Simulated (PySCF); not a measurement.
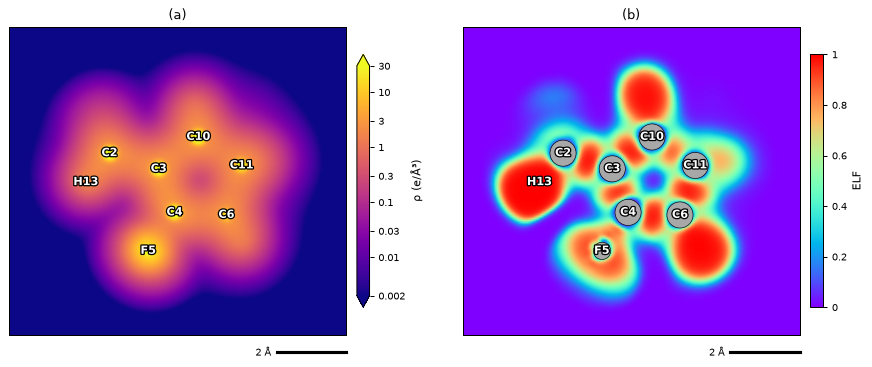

Figure 1: C9H8F2. (a) electron density; (b) electron localisation function on the plane of atoms C4, C3 and C10. Grey discs cover the atomic cores in the ELF map.

Geometry: GFN2-xTB.

Level of theory: PySCF, PBE0/pcSseg-1, SCF density, gas phase, non-relativistic.

```xyz
19

F     3.3387   -0.1880   -0.4154
C     2.3729   -0.6655    0.4443
C     1.0750    0.0339    0.2251
C     0.2969    0.6177    1.1434
F     0.5188    0.6362    2.4659
C    -1.0227    1.0805    0.5770
C    -1.7909   -0.2007    0.8201
C    -1.6940   -1.0126   -0.2329
C    -0.9854   -0.3588   -1.3340
C     0.4469    0.1898   -1.0945
C    -0.7579    1.0703   -0.9292
H     2.2824   -1.7391    0.2348
H     2.7412   -0.5084    1.4625
H    -1.4356    1.9855    1.0133
H    -2.2210   -0.4299    1.7783
H    -2.0837   -2.0124   -0.3027
H    -1.2026   -0.6457   -2.3516
H     1.0868    0.2334   -1.9625
H    -0.9757    1.9233   -1.5493
```

Interpret the plot.

Answer. The section cuts through C, F and H sites.
C–C (1.34 Å): the density is about 2.3 e/Å³ at the midpoint; the ELF peaks at about 0.90 between the atoms; a multiple bond.
C–F (1.34 Å): the density is about 2.3 e/Å³ at the midpoint; the ELF peaks at about 0.85 between the atoms; a shared but strongly polarised pair.
C–H (1.09 Å): ρ at the midpoint is about 2.1 e/Å³; the ELF climbs to about 1 towards the hydrogen, as it does in any bond to H: an ordinary covalent bond to hydrogen.
C–C (1.49 Å): the density is about 1.8 e/Å³ at the midpoint; the ELF peaks at about 0.95 between the atoms; a covalent bond.
C–C (1.51 Å): ρ at the midpoint is about 1.7 e/Å³; the ELF peaks at about 0.95 between the atoms; a shared electron pair.
The ELF also peaks beside F5, away from the bonds: lone-pair regions.

Cost: the PBE0/pcSseg-1 NMR shielding run behind this (19 atoms in its input) took 95 s (wall time) on one thread of AMD EPYC 7R43, with a peak memory of 1 GiB. The host was shared with other jobs.
